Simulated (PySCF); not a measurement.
**C$_{5}$H$_{7}$F: core-level calculation**

C$_{5}$H$_{7}$F, computed with delta-SCF UKS PBE0, pcX-2 on the ionised atom, pcseg-1 elsewhere, spin-free X2C (PySCF 2.14.0).

Figures and captions count atoms from 1; the log counts them from 0 in places.

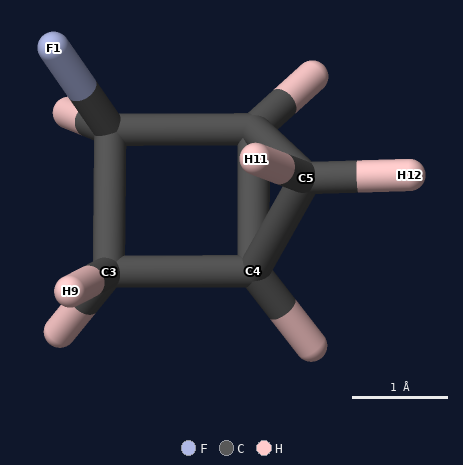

*The structure (stick view, seen at a tilt; atoms are numbered from 1 in the order of the input).*

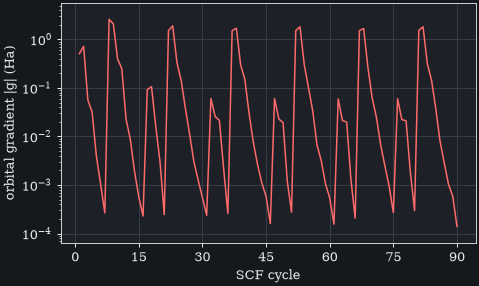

*Convergence of the self-consistent field: orbital gradient |g| against the SCF cycle.*

All cycles printed in the log are drawn one after another.

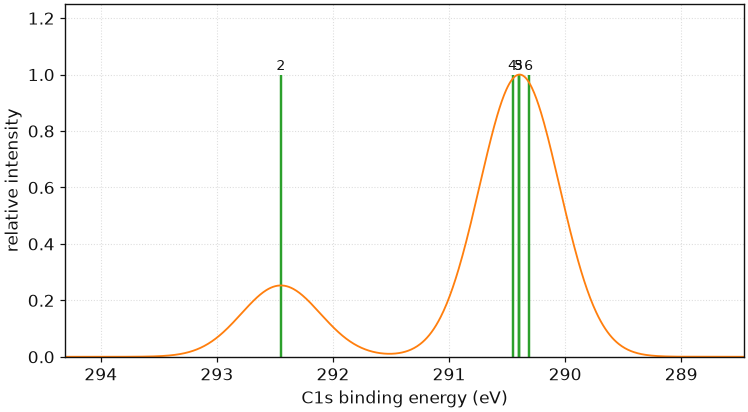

*C1s binding energies by ΔSCF of the atoms computed, labelled by atom number, with a Gaussian envelope of 0.8 eV full width.*

They run from 290.31 eV (atom 6) to 292.45 eV (atom 2).

These pictures come from the run below.

### The input
```
{"job": {"kind": "xps", "xc": "PBE0"}, "charge": 0, "multiplicity": 1}
F      0.816410     1.730834    -0.992708
C      0.690646     0.749871    -0.042961
C      0.733267    -0.705235    -0.558245
C     -0.632674    -0.925852     0.082855
C     -1.616791     0.011829    -0.529176
C     -0.693558     0.535292     0.524538
H      1.439664     0.939927     0.742636
H      1.553133    -1.292284    -0.121995
H      0.762349    -0.805573    -1.654979
H     -0.934535    -1.808467     0.650560
H     -1.497327     0.332915    -1.570105
H     -2.654572    -0.107973    -0.208427
H     -1.063019     0.962570     1.459891
```

The first line tells a small driver script what to run in PySCF; the rest is the geometry in Å.

Launch command:
```bash
OMP_NUM_THREADS=1 python <driver script> task.json out
```

### Output
```
ground state, core basis on atom 0 (F), 150 functions
  cycle   1  E = -294.31544676  |g| = 5.10e-01
  cycle   2  E = -294.28344216  |g| = 7.18e-01
  cycle   3  E = -294.36203608  |g| = 5.62e-02
  cycle   4  E = -294.36245740  |g| = 3.18e-02
  cycle   5  E = -294.36268422  |g| = 3.97e-03
  cycle   6  E = -294.36268639  |g| = 1.04e-03
  cycle   7  E = -294.36268743  |g| = 2.66e-04
  E(ground) = -294.36234944 Eh
hole in F 1s of atom 0
  cycle   1  E = -268.05812169  |g| = 2.60e+00
  cycle   2  E = -268.01009089  |g| = 2.10e+00
  cycle   3  E = -268.90001280  |g| = 3.98e-01
[... 6 cycles left out ...]
  E(ion) = -268.96307775 Eh   <S^2> = 0.7556   hole on atom = 1.000   binding energy = 691.149 eV
ground state, core basis on atom 1 (C), 150 functions
[... 5 cycles left out ...]
  E(ground) = -294.31723197 Eh
hole in C 1s of atom 1
[... 10 cycles left out ...]
  E(ion) = -283.56993718 Eh   <S^2> = 0.7658   hole on atom = 1.000   binding energy = 292.449 eV
ground state, core basis on atom 2 (C), 150 functions
[... 5 cycles left out ...]
  E(ground) = -294.31297052 Eh
hole in C 1s of atom 2
[... 10 cycles left out ...]
  E(ion) = -283.64090973 Eh   <S^2> = 0.7640   hole on atom = 1.000   binding energy = 290.402 eV
ground state, core basis on atom 3 (C), 150 functions
[... 5 cycles left out ...]
  E(ground) = -294.31383651 Eh
hole in C 1s of atom 3
[... 10 cycles left out ...]
  E(ion) = -283.63987799 Eh   <S^2> = 0.7659   hole on atom = 1.000   binding energy = 290.453 eV
ground state, core basis on atom 4 (C), 150 functions
[... 5 cycles left out ...]
  E(ground) = -294.31234969 Eh
hole in C 1s of atom 4
[... 9 cycles left out ...]
  E(ion) = -283.64031056 Eh   <S^2> = 0.7635   hole on atom = 1.000   binding energy = 290.401 eV
ground state, core basis on atom 5 (C), 150 functions
[... 5 cycles left out ...]
  E(ground) = -294.31435820 Eh
hole in C 1s of atom 5
  cycle   1  E = -283.08057171  |g| = 1.53e+00
  cycle   2  E = -282.45281067  |g| = 1.83e+00
  cycle   3  E = -283.60535124  |g| = 3.17e-01
  cycle   4  E = -283.63879289  |g| = 1.45e-01
  cycle   5  E = -283.64548610  |g| = 3.76e-02
  cycle   6  E = -283.64598507  |g| = 8.03e-03
  cycle   7  E = -283.64601859  |g| = 2.84e-03
  cycle   8  E = -283.64602619  |g| = 1.03e-03
  cycle   9  E = -283.64602775  |g| = 5.86e-04
  cycle  10  E = -283.64602804  |g| = 1.40e-04
  E(ion) = -283.64550905 Eh   <S^2> = 0.7653   hole on atom = 1.000   binding energy = 290.314 eV
```

### Results in brief

- outcome: converged
- hardware: 1 CPU thread, shared host
- wall time: 46 s
- peak memory: 0.59 GiB

Hardware: one thread of Arm Neoverse V2. The machine was shared with other jobs.
